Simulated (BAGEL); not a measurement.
# FCI/STO-3G (density fitting with qzvpp-jkfit) run of H2S3

What is the vertical electron affinity of H2S3 at FCI/STO-3G (density fitting with qzvpp-jkfit)? 

The results are computed with BAGEL 1.2.2.

10 further runs of the same task are left out: 10 set aside as unsound or not needed.

## 1. Starting point

H2S3 has 5 atoms, charge 0, and is taken as a singlet. The coordinates come from a GFN2-xTB relaxation.

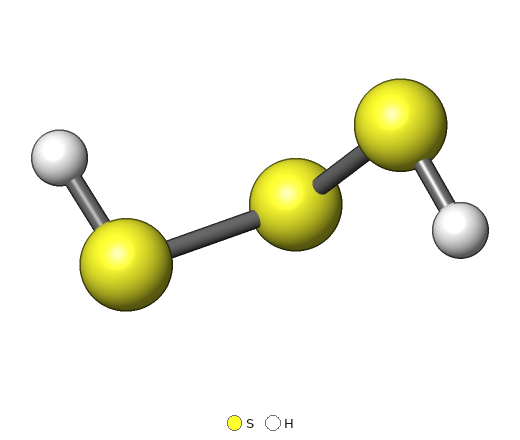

The structure, seen from a chosen angle (sulfur yellow, hydrogen white).

## 2. A single-point energy at FCI/STO-3G (density fitting with qzvpp-jkfit)

Input file input.json:

```json
{ "bagel" : [

{
  "title" : "molecule",
  "basis" : "sto-3g",
  "df_basis" : "qzvpp-jkfit",
  "angstrom" : true,
  "geometry" : [
    { "atom" : "S", "xyz" : [       0.623850,       0.138460,       1.545950 ] },
    { "atom" : "S", "xyz" : [       0.177730,       0.953140,      -0.282180 ] },
    { "atom" : "S", "xyz" : [      -0.690650,      -0.503070,      -1.435750 ] },
    { "atom" : "H", "xyz" : [       1.854960,      -0.303010,       1.262950 ] },
    { "atom" : "H", "xyz" : [      -1.965890,      -0.285520,      -1.090980 ] }
  ]
},

{ "title" : "hf" },

{ "title" : "fci", "nstate" : 1, "ncore" : 15 }

]}
```

The run is started by

```
$ BAGEL_NUM_THREADS=1 BAGEL input.json > input.out
```

Output:

```text
* using 1 threads per process

  ===============================================================
  ===============================================================

  *** Geometry ***

  { "atom" : "S", "xyz" : [      1.178906,      0.261651,      2.921422 ] },
  { "atom" : "S", "xyz" : [      0.335861,      1.801174,     -0.533243 ] },
  { "atom" : "S", "xyz" : [     -1.305139,     -0.950665,     -2.713174 ] },
  { "atom" : "H", "xyz" : [      3.505366,     -0.572606,      2.386630 ] },
  { "atom" : "H", "xyz" : [     -3.714994,     -0.539555,     -2.061653 ] },

  Number of auxiliary basis functions:      420

  Since a DF basis is specified, we compute 2- and 3-index integrals:
    o Being stored without compression. Storage requirement is 0.003 GB

  Number of basis functions:       29
  Number of electrons      :       50

    * METHOD: MOLECULE                             0.10

  *** RHF ***

  === Nuclear Repulsion ===
   196.7418455583

      * DIIS with orbital gradients will be used.

  === RHF iteration (sto-3g) ===
      0      -1180.65512801          0.00674302           0.02
      1      -1180.67327996          0.00117120           0.02
      2      -1180.67396630          0.00022970           0.02
[... 6 lines of this table left out ...]
      9      -1180.67400011          0.00000000           0.02
    * SCF iteration converged.

    * Permanent dipole moment:
           (    0.026491,     0.139514,    -0.040712) a.u.

    * METHOD: HF                                   0.22

  ---------------------------
        FCI calculation
  ---------------------------

  Performs exactly the same way as Knowles & Handy 1984 CPL

  o alpha-beta strings
      length:          2002
  o size of the space
      determinant space:  1002001
      spin-adapted space: 273273

  o single displacement lists (alpha)
      length:         50050
  o single displacement lists (beta)
      length:         50050

     guess   0:   closed 1111111111....       open ..............

  === FCI iteration ===

      0  0     -1180.67400011     3.50e-04      2.11
      1  0     -1180.76084152     1.37e-04      2.08
      2  0     -1180.77008590     5.80e-05      2.08
[... 16 lines of this table left out ...]
     19  0 *   -1180.77174786     9.08e-11      2.06

     * ci vector, state   0, <S^2> = -0.0000
       2222222222....     0.9568180037
       22222.2222.2..    -0.0544785226

    * METHOD: FCI                                 44.46

  ===============================================================
```

Run time: 45 s. Hardware: 1 thread of Arm Neoverse V2, shared host; peak memory 1.9 GiB.

## 3. The doublet anion

Input file input.json:

```json
{ "bagel": [

{
  "title": "molecule",
  "basis": "sto-3g",
  "df_basis": "qzvpp-jkfit",
  "angstrom": true,
  "geometry": [
    { "atom": "S", "xyz": [       0.623850,       0.138460,       1.545950 ] },
    { "atom": "S", "xyz": [       0.177730,       0.953140,      -0.282180 ] },
    { "atom": "S", "xyz": [      -0.690650,      -0.503070,      -1.435750 ] },
    { "atom": "H", "xyz": [       1.854960,      -0.303010,       1.262950 ] },
    { "atom": "H", "xyz": [      -1.965890,      -0.285520,      -1.090980 ] }
  ]
},

{ "title": "hf" },

{ "title": "fci", "nstate": 1, "charge": -1, "ncore": 15, "nspin": 1 }

]}
```

The run is started by

```
$ BAGEL_NUM_THREADS=1 BAGEL input.json > input.out
```

Output:

```text
* using 1 threads per process

  ===============================================================
  ===============================================================

  *** Geometry ***

  { "atom" : "S", "xyz" : [      1.178906,      0.261651,      2.921422 ] },
  { "atom" : "S", "xyz" : [      0.335861,      1.801174,     -0.533243 ] },
  { "atom" : "S", "xyz" : [     -1.305139,     -0.950665,     -2.713174 ] },
  { "atom" : "H", "xyz" : [      3.505366,     -0.572606,      2.386630 ] },
  { "atom" : "H", "xyz" : [     -3.714994,     -0.539555,     -2.061653 ] },

  Number of auxiliary basis functions:      420

  Since a DF basis is specified, we compute 2- and 3-index integrals:
    o Being stored without compression. Storage requirement is 0.003 GB

  Number of basis functions:       29
  Number of electrons      :       50

    * METHOD: MOLECULE                             0.10

  *** RHF ***

  === Nuclear Repulsion ===
   196.7418455583

      * DIIS with orbital gradients will be used.

  === RHF iteration (sto-3g) ===
      0      -1180.65512801          0.00674302           0.02
      1      -1180.67327996          0.00117120           0.02
      2      -1180.67396630          0.00022970           0.02
[... 6 lines of this table left out ...]
      9      -1180.67400011          0.00000000           0.02
    * SCF iteration converged.

    * Permanent dipole moment:
           (    0.026491,     0.139514,    -0.040712) a.u.

    * METHOD: HF                                   0.23

  ---------------------------
        FCI calculation
  ---------------------------

  Performs exactly the same way as Knowles & Handy 1984 CPL

  o alpha-beta strings
      length:          1365
  o size of the space
      determinant space:  364364
      spin-adapted space: 182182

  o single displacement lists (alpha)
      length:         16016
  o single displacement lists (beta)
      length:         50050

     guess   0:   closed 1111111111....       open ..........1...

  === FCI iteration ===

      0  0     -1180.36687209     5.61e-04      0.73
      1  0     -1180.45181001     2.29e-04      0.73
      2  0     -1180.46187412     9.31e-05      0.74
[... 16 lines of this table left out ...]
     19  0     -1180.46363277     9.34e-10      0.75
    ** throwing out 1 trial vectors **
     20  0     -1180.46363277     4.50e-10      0.75
    ** throwing out 1 trial vectors **
     21  0     -1180.46363277     2.06e-10      0.77
    ** throwing out 1 trial vectors **
     22  0 *   -1180.46363277     8.41e-11      0.72

     * ci vector, state   0, <S^2> = 0.7500
       2222222222a...     0.9536051050
       222222222a.2..     0.0644825224
       22222b2222aa..     0.0573862210
       222222222a2...    -0.0523454763

    * METHOD: FCI                                 17.62

  ===============================================================
```

It took 18 s on 1 thread of Arm Neoverse V2, shared host; peak memory 0.75 GiB.

## 4. Summary of results

Level: FCI/STO-3G (density fitting with qzvpp-jkfit), 15 core orbitals frozen.

| quantity | value |
| --- | --- |
| singlet H2S3: total energy | -1180.77175 Eh |
| doublet anion: total energy | -1180.46363 Eh |
| vertical electron affinity (to the doublet anion) | -8.384 eV |

**Reading.** The anion lies 8.38 eV (809 kJ/mol) above the neutral: the electron isn't bound at this level, and such a value depends on the basis. Without diffuse functions anions come out too high. In a minimal basis such a difference can be off by several eV, whatever the method.
